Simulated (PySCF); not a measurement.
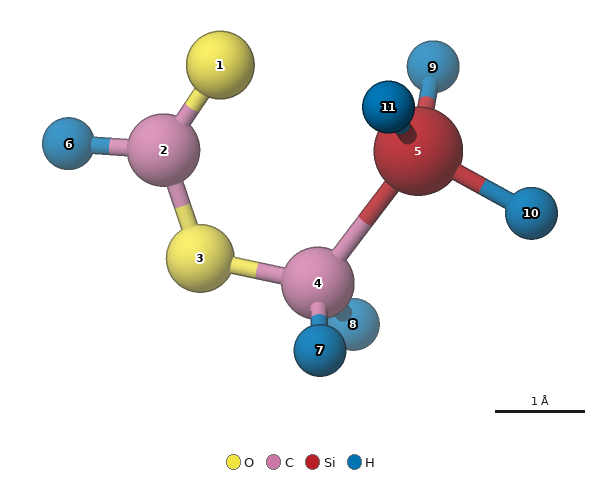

*The starting structure (ball-and-stick view, seen at a tilt; atoms are numbered from 1 in the order of the input).*

**Geometry relaxation of C$_{2}$H$_{6}$O$_{2}$Si**

- system: C$_{2}$H$_{6}$O$_{2}$Si, SMILES O=COC[SiH3]
- method: PBE0-D3(BJ)/def2-SVP geometry optimisation, gas phase (PySCF 2.14.0)

## The input
```
{"job": {"xc": "PBE0", "basis": "def2-SVP", "d3": "d3bj", "grid": 1, "shake": 0.01, "kind": "geom"}, "charge": 0, "multiplicity": 1}
O      0.931210    -1.174870     0.940410
C      1.648670    -0.293770     0.539270
O      1.318190     0.736610    -0.190410
C     -0.007610     0.886280    -0.566040
Si    -1.254300    -0.500520     0.019270
H      2.729800    -0.279930     0.761000
H     -0.342980     1.855230    -0.179300
H     -0.024110     0.955900    -1.656600
H     -0.990640    -1.768470    -0.592560
H     -2.500040     0.020060    -0.569180
H     -1.470070    -0.462350     1.478460
```

The first line tells a small driver script what to run in PySCF; the rest is the geometry in Å.

Run as:
```bash
OMP_NUM_THREADS=1 python <driver script> task.json out
```

## Output
```
step   0  E = -519.11130196  max force = 0.031581
step   1  E = -519.11649720  max force = 0.006907
step   2  E = -519.11498686  max force = 0.023527
step   3  E = -519.11642055  max force = 0.009363
step   4  E = -519.11676704  max force = 0.005025
step   5  E = -519.11691834  max force = 0.001338
step   6  E = -519.11692134  max force = 0.000871
step   7  E = -519.11694100  max force = 0.000176
step   8  E = -519.11694051  max force = 0.000320
optimisation converged
```

## Trajectory as extended XYZ (Å, eV, eV/Å), 9 frames, from step=0 to step=8
```
11
Properties=species:S:1:pos:R:3:forces:R:3 step=0 energy=-14125.73803
O     0.9312   -1.1749    0.9404   -0.2194   0.2728  -0.1947
C     1.6487   -0.2938    0.5393    0.8661  -0.5314   0.4644
O     1.3182    0.7366   -0.1904    1.3215   0.0276   0.2825
C    -0.0076    0.8863   -0.5660   -1.6239  -0.4131  -0.0077
Si   -1.2543   -0.5005    0.0193    0.4215   1.3417   0.2583
H     2.7298   -0.2799    0.7610    0.1657   0.1095  -0.0155
H    -0.3430    1.8552   -0.1793   -0.1899   0.1776   0.0385
H    -0.0241    0.9559   -1.6566   -0.1295   0.0139  -0.3204
H    -0.9906   -1.7685   -0.5926    0.0593  -1.0646  -0.4354
H    -2.5000    0.0201   -0.5692   -0.5608   0.1908  -0.3060
H    -1.4701   -0.4623    1.4785   -0.1106  -0.1250   0.2361
11
Properties=species:S:1:pos:R:3:forces:R:3 step=1 energy=-14125.87939
O     1.0022   -1.3691    1.3083    0.0832  -0.1917   0.1360
C     1.7445   -0.5011    0.9374   -0.3551   0.2305  -0.1913
O     1.3799    0.5446    0.2169   -0.2626   0.0686  -0.1081
C    -0.0118    0.6790   -0.1690    0.3207  -0.1869   0.1819
Si   -1.3055   -0.6563    0.3341    0.1551  -0.1149  -0.0323
H     2.8286   -0.4559    1.1498    0.0711  -0.0325   0.0247
H    -0.3460    1.6501    0.2289   -0.0052   0.0101  -0.0106
H    -0.0148    0.7663   -1.2670   -0.0094   0.0055   0.0069
H    -1.0772   -2.0027   -0.2675   -0.0229   0.0990  -0.0580
H    -2.5482   -0.0922   -0.3073    0.0601   0.0154   0.0222
H    -1.5683   -0.7619    1.7933   -0.0349   0.0969   0.0287
11
Properties=species:S:1:pos:R:3:forces:R:3 step=2 energy=-14125.83830
O     1.0754   -1.4196    1.3769   -0.6247   0.5160  -0.4571
C     1.7219   -0.5043    0.9415    1.2098  -0.0965   0.2952
O     1.3652    0.5380    0.2145   -0.7313  -0.4077   0.0782
C    -0.0167    0.6717   -0.1679    0.1822  -0.0215   0.0714
Si   -1.3040   -0.6561    0.3288   -0.1067  -0.0517   0.0109
H     2.8128   -0.4239    1.1172    0.1167  -0.0053   0.0455
H    -0.3505    1.6430    0.2301   -0.0619   0.0004  -0.0181
H    -0.0214    0.7609   -1.2655   -0.0472   0.0044  -0.0128
H    -1.0902   -1.9919   -0.2928    0.0386   0.0275  -0.0173
H    -2.5316   -0.0685   -0.3135    0.0072  -0.0063   0.0089
H    -1.5775   -0.7484    1.7886    0.0173   0.0407  -0.0049
11
Properties=species:S:1:pos:R:3:forces:R:3 step=3 energy=-14125.87731
O     1.0375   -1.4010    1.3383   -0.2566   0.2625  -0.2206
C     1.7297   -0.5040    0.9371    0.4815   0.0078   0.1190
O     1.3702    0.5418    0.2161   -0.4651  -0.2123   0.0179
C    -0.0135    0.6760   -0.1680    0.1944  -0.0837   0.1021
Si   -1.3045   -0.6544    0.3316    0.0264  -0.1038  -0.0020
H     2.8171   -0.4381    1.1352    0.0809  -0.0257   0.0281
H    -0.3472    1.6474    0.2297   -0.0404   0.0060  -0.0198
H    -0.0167    0.7637   -1.2659   -0.0388   0.0081  -0.0068
H    -1.0792   -1.9963   -0.2762   -0.0013   0.0607  -0.0465
H    -2.5399   -0.0810   -0.3118    0.0337   0.0064   0.0184
H    -1.5702   -0.7531    1.7917   -0.0147   0.0740   0.0102
11
Properties=species:S:1:pos:R:3:forces:R:3 step=4 energy=-14125.88674
O     1.0153   -1.3857    1.3245   -0.1093   0.0885  -0.0815
C     1.7299   -0.5012    0.9356    0.2321   0.0478   0.0384
O     1.3699    0.5435    0.2149   -0.2584  -0.0998  -0.0066
C    -0.0124    0.6749   -0.1672    0.1565  -0.0520   0.0757
Si   -1.2998   -0.6568    0.3337    0.0535  -0.1071   0.0220
H     2.8174   -0.4471    1.1406    0.0279  -0.0246   0.0167
H    -0.3479    1.6459    0.2304   -0.0373   0.0067  -0.0232
H    -0.0174    0.7621   -1.2651   -0.0357   0.0130  -0.0071
H    -1.0726   -1.9972   -0.2752   -0.0159   0.0486  -0.0519
H    -2.5354   -0.0841   -0.3087    0.0178   0.0090   0.0122
H    -1.5636   -0.7533    1.7945   -0.0313   0.0700   0.0054
11
Properties=species:S:1:pos:R:3:forces:R:3 step=5 energy=-14125.89085
O     1.0192   -1.3747    1.3223   -0.0097  -0.0344   0.0237
C     1.7417   -0.4949    0.9367   -0.0381  -0.0068  -0.0219
O     1.3678    0.5423    0.2140    0.0062   0.0386  -0.0256
C    -0.0118    0.6654   -0.1624    0.0688  -0.0126   0.0293
Si   -1.2988   -0.6635    0.3362    0.0441  -0.0228   0.0294
H     2.8303   -0.4447    1.1407   -0.0206   0.0070  -0.0002
H    -0.3546    1.6355    0.2321   -0.0196   0.0013  -0.0081
H    -0.0245    0.7534   -1.2604   -0.0141   0.0047  -0.0064
H    -1.0853   -1.9973   -0.2879    0.0047   0.0037  -0.0175
H    -2.5238   -0.0742   -0.3092   -0.0168   0.0000   0.0010
H    -1.5771   -0.7464    1.7957   -0.0048   0.0214  -0.0036
11
Properties=species:S:1:pos:R:3:forces:R:3 step=6 energy=-14125.89094
O     0.9984   -1.3718    1.3127    0.0284  -0.0172   0.0095
C     1.7299   -0.4963    0.9325    0.0180   0.0130   0.0214
O     1.3676    0.5452    0.2105    0.0448  -0.0032   0.0092
C    -0.0094    0.6679   -0.1641   -0.0294   0.0370  -0.0339
Si   -1.2865   -0.6653    0.3405    0.0030  -0.0307   0.0303
H     2.8165   -0.4526    1.1470   -0.0147  -0.0064  -0.0094
H    -0.3579    1.6367    0.2293    0.0031   0.0014  -0.0022
H    -0.0278    0.7548   -1.2623    0.0001   0.0034  -0.0016
H    -1.0691   -1.9962   -0.2878   -0.0143  -0.0063  -0.0137
H    -2.5164   -0.0812   -0.3013   -0.0216   0.0013  -0.0047
H    -1.5621   -0.7404    1.8009   -0.0174   0.0077  -0.0049
11
Properties=species:S:1:pos:R:3:forces:R:3 step=7 energy=-14125.89147
O     1.0094   -1.3743    1.3167    0.0016   0.0016   0.0048
C     1.7354   -0.4953    0.9345   -0.0005  -0.0052  -0.0061
O     1.3686    0.5446    0.2117    0.0026   0.0033   0.0030
C    -0.0097    0.6671   -0.1637   -0.0077   0.0036  -0.0063
Si   -1.2909   -0.6655    0.3399    0.0084  -0.0090   0.0045
H     2.8224   -0.4483    1.1440   -0.0006   0.0014   0.0014
H    -0.3575    1.6363    0.2291    0.0027  -0.0004   0.0006
H    -0.0271    0.7540   -1.2621    0.0019  -0.0010   0.0007
H    -1.0764   -1.9972   -0.2886   -0.0029   0.0015  -0.0041
H    -2.5207   -0.0804   -0.3030   -0.0031  -0.0007   0.0009
H    -1.5701   -0.7402    1.7995   -0.0025   0.0051   0.0004
11
Properties=species:S:1:pos:R:3:forces:R:3 step=8 energy=-14125.89146
O     1.0097   -1.3719    1.3207    0.0009  -0.0046  -0.0094
C     1.7359   -0.4949    0.9342   -0.0058   0.0104   0.0164
O     1.3687    0.5442    0.2105    0.0039  -0.0052  -0.0066
C    -0.0098    0.6666   -0.1644   -0.0059   0.0004  -0.0024
Si   -1.2906   -0.6663    0.3399    0.0019   0.0017   0.0070
H     2.8230   -0.4474    1.1431    0.0021  -0.0022  -0.0046
H    -0.3572    1.6358    0.2288   -0.0002  -0.0009   0.0006
H    -0.0277    0.7538   -1.2627    0.0022  -0.0007   0.0004
H    -1.0778   -1.9975   -0.2903    0.0024   0.0005  -0.0003
H    -2.5214   -0.0810   -0.3015    0.0002  -0.0014  -0.0005
H    -1.5695   -0.7406    1.7996   -0.0019   0.0021  -0.0006
```

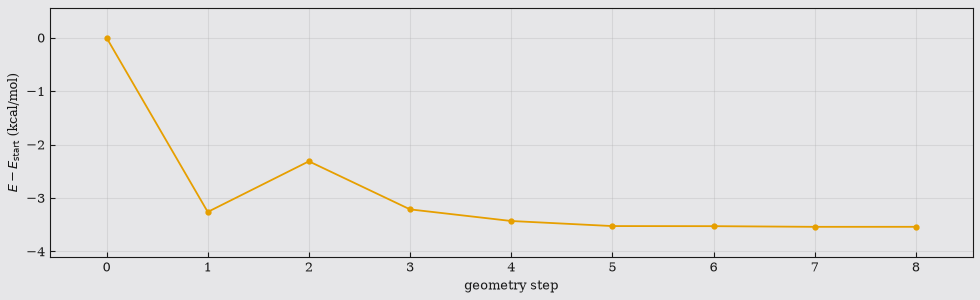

*Progress of the relaxation, step by step (steps are counted from 0).*

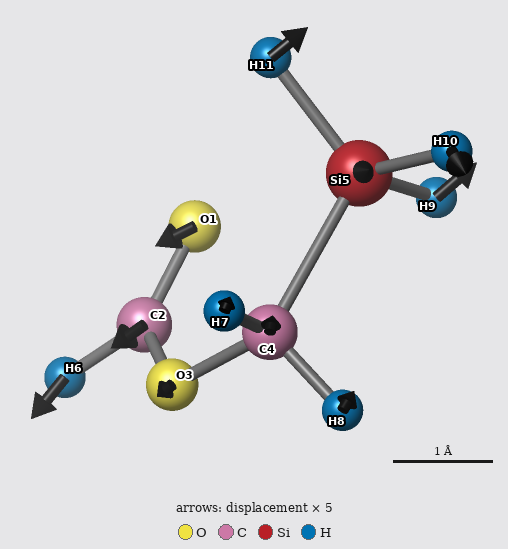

*The starting structure with the displacements as black arrows, magnified 5 times (ball-and-stick view, seen at a tilt). The two geometries are laid on each other by the best rigid fit.*

The largest moves after the best rigid fit, 0.11 Å, are those of H6, H9 and H10. Largest moves by element: H 0.11 Å, O 0.09 Å, C 0.09 Å, Si 0.05 Å. Distances before and after: Si5–H9 1.432 → 1.488 Å, O3–C4 1.386 → 1.434 Å, C4–Si5 1.954 → 1.916 Å, Si5–H10 1.473 → 1.506 Å. Among the angles that change: H9–Si5–H11 118.2° → 113.4°, O3–C4–Si5 116.9° → 121.0°, C4–Si5–H11 111.8° → 114.7°. The energy falls by 3.54 kcal/mol in 8 geometry steps. The largest force component goes from 1.6 to 0.016 eV/Å. (Atoms are counted from 1 in the order of the input.)

## Key numbers

- outcome: converged
- total energy: −519.116941 hartree
- dipole moment: 1.98 D
- point group: Cs
- hardware: 1 CPU thread, shared host
- wall time: 30 s
- peak memory: 0.44 GiB

Hardware used: one thread of Arm Neoverse V2. The machine was shared with other jobs.
